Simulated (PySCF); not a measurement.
## NMR shielding calculation, with input and output: C₄H₇NO₃Si

The run: NMR shielding calculation of C₄H₇NO₃Si. Method and program: GIAO wB97X-D/pcSseg-1 NMR shielding, non-relativistic, IEF-PCM chloroform (PySCF 2.14.0).

The geometry comes from this level: PBE0-D3(BJ)/def2-SVP. Figures and captions count atoms from 1; the log counts them from 0 in places.

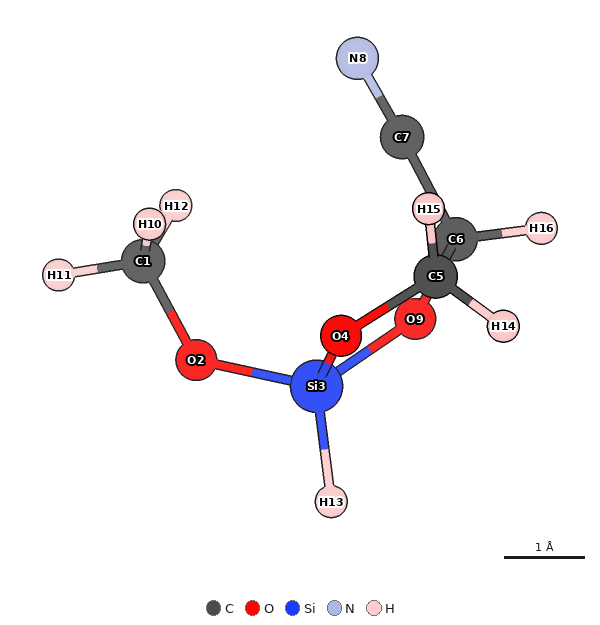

Fig. 1: The input geometry (ball-and-stick view, seen at a tilt; atoms are numbered from 1 in the order of the input). Bond lengths as drawn: C–C 1.48 to 1.55 Å, C–H 1.10 Å, C–N 1.16 Å, C–O 1.40 to 1.41 Å, H–Si 1.47 Å and O–Si 1.63 to 1.69 Å.

## Summary

| quantity | value |
| --- | --- |
| outcome | converged |
| total energy | −726.434093 hartree |
| HOMO | −10.58 eV |
| LUMO | 1.82 eV |
| dipole moment | 3.25 D |
| isotropic shielding, C | 54.9 to 131.2 ppm |
| isotropic shielding, O | 264.9 to 294.6 ppm |
| isotropic shielding, Si | 382.8 ppm |
| isotropic shielding, N | −30.3 ppm |
| isotropic shielding, H | 26.7 to 27.5 ppm |
| hardware | 1 CPU thread, shared host |
| wall time | 53 s |
| peak memory | 1.3 GiB |

## The input
```
{"job": {"xc": "wB97X-D", "basis": "pcSseg-1", "solvent": "chloroform", "kind": "nmr", "pop": false}, "charge": 0, "multiplicity": 1}
C      2.335232     0.642578    -0.053565
O      1.941010    -0.591901    -0.611750
Si     0.424691    -1.159477    -0.787284
O     -0.610318    -0.010692    -1.432209
C     -1.774333     0.118472    -0.658779
C     -1.420128    -0.360243     0.773201
C     -0.887284     0.745240     1.592264
N     -0.439264     1.615764     2.208692
O     -0.455101    -1.371585     0.639259
H      1.756984     1.480623    -0.477232
H      3.400012     0.797586    -0.279829
H      2.200354     0.646503     1.040179
H      0.535409    -2.425910    -1.526267
H     -2.581587    -0.520888    -1.058771
H     -2.122075     1.162498    -0.664117
H     -2.311199    -0.759624     1.284799
```

The first line tells a small driver script what to run in PySCF; the rest is the geometry in Å.

Launch command:
```bash
OMP_NUM_THREADS=1 python <driver script> task.json out
```

## The program's output
```
coarse grid: 14632 points
cycle   1  E = -726.0890715693  dE =  1.610e+00  |g| = 1.178e+00  |ddm| = 3.665e+00
cycle   2  E = -725.9590192487  dE =  1.301e-01  |g| = 1.485e+00  |ddm| = 1.609e+00
cycle   3  E = -726.3448960246  dE = -3.859e-01  |g| = 1.328e-01  |ddm| = 9.012e-01
cycle   4  E = -726.3472449410  dE = -2.349e-03  |g| = 8.632e-02  |ddm| = 1.220e-01
cycle   5  E = -726.3487190796  dE = -1.474e-03  |g| = 9.367e-03  |ddm| = 5.923e-02
cycle   6  E = -726.3487408379  dE = -2.176e-05  |g| = 2.011e-03  |ddm| = 1.384e-02
cycle   7  E = -726.3487420587  dE = -1.221e-06  |g| = 5.678e-04  |ddm| = 3.848e-03
final grid: 138984 points
cycle   8  E = -726.4340865413  dE = -1.837e-04  |g| = 5.003e-03  |ddm| = 4.324e-02
cycle   9  E = -726.4340879353  dE = -1.394e-06  |g| = 4.833e-03  |ddm| = 7.741e-03
cycle  10  E = -726.4340920840  dE = -4.149e-06  |g| = 1.380e-03  |ddm| = 3.418e-03
cycle  11  E = -726.4340924528  dE = -3.688e-07  |g| = 4.790e-04  |ddm| = 1.278e-03
cycle  12  E = -726.4340924978  dE = -4.506e-08  |g| = 1.600e-04  |ddm| = 4.109e-04
cycle  13  E = -726.4340925027  dE = -4.903e-09  |g| = 2.642e-05  |ddm| = 1.506e-04
cycle  14  E = -726.4340925030  dE = -3.072e-10  |g| = 1.220e-05  |ddm| = 6.422e-05
```

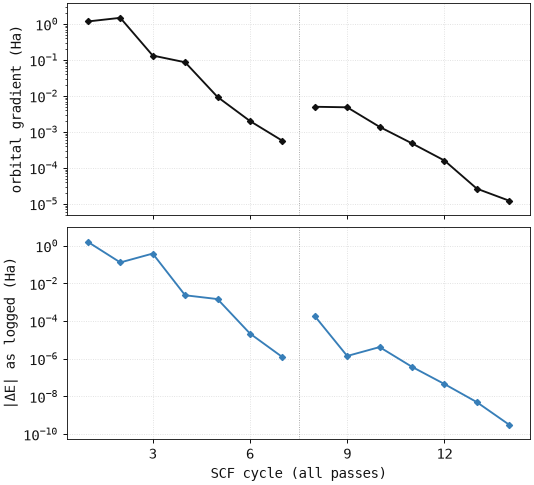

Fig. 2: Convergence of the self-consistent field: orbital gradient and size of the energy change against the SCF cycle. The dotted line marks the change from a coarse to the final integration grid. The first 7 cycles use a coarse grid, the final grid takes over at cycle 8, and the field converges after 14 cycles in all.

```
converged SCF energy = -726.4340925030

GIAO shielding tensors (ppm)
atom      isotropic    diamagn.    paramagn.     s11        s22        s33       span
  0 C      131.176     246.938    -115.762    103.844    108.711    180.974     77.130
  1 O      294.624     397.115    -102.491    241.899    311.944    330.029     88.130
  2 Si     382.819     881.920    -499.101    373.098    381.810    393.549     20.451
  3 O      293.317     399.353    -106.037    240.238    286.763    352.949    112.711
  4 C      114.362     243.734    -129.372     86.929    108.707    147.449     60.520
  5 C      120.417     248.836    -128.418     98.119    112.336    150.797     52.678
  6 C       54.854     264.433    -209.579    -67.094    -61.264    292.919    360.013
  7 N      -30.311     341.371    -371.682   -194.818   -176.186    280.072    474.889
  8 O      264.924     400.923    -135.999    218.521    267.311    308.941     90.420
  9 H       27.404      32.065      -4.661     23.523     25.941     32.748      9.224
 10 H       27.525      27.802      -0.277     23.069     25.346     34.160     11.091
 11 H       27.370      31.865      -4.495     23.142     26.122     32.846      9.704
 12 H       26.964      29.138      -2.174     22.615     23.997     34.282     11.667
 13 H       27.162      28.353      -1.191     22.039     25.462     33.986     11.947
 14 H       27.110      28.869      -1.759     23.674     25.519     32.137      8.463
 15 H       26.695      27.419      -0.724     22.818     25.108     32.157      9.339
```

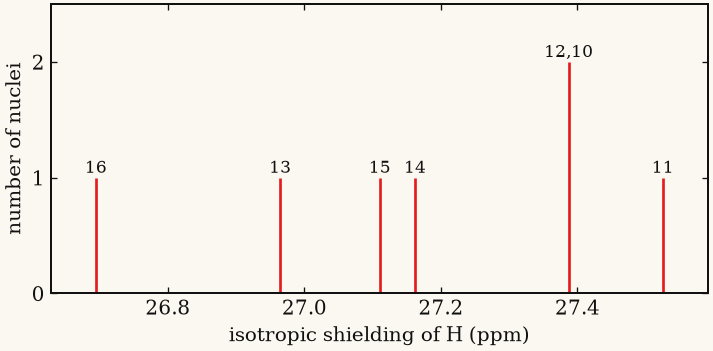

Fig. 3: Isotropic shieldings of the hydrogen nuclei in this fixed geometry, labelled by atom number; shielding grows to the right, so chemical shift grows to the left. The least shielded is H16 (26.7 ppm), the most shielded H11 (27.5 ppm).

Hardware used: one thread of Intel Xeon at 2.7 GHz. The machine was shared with other jobs.
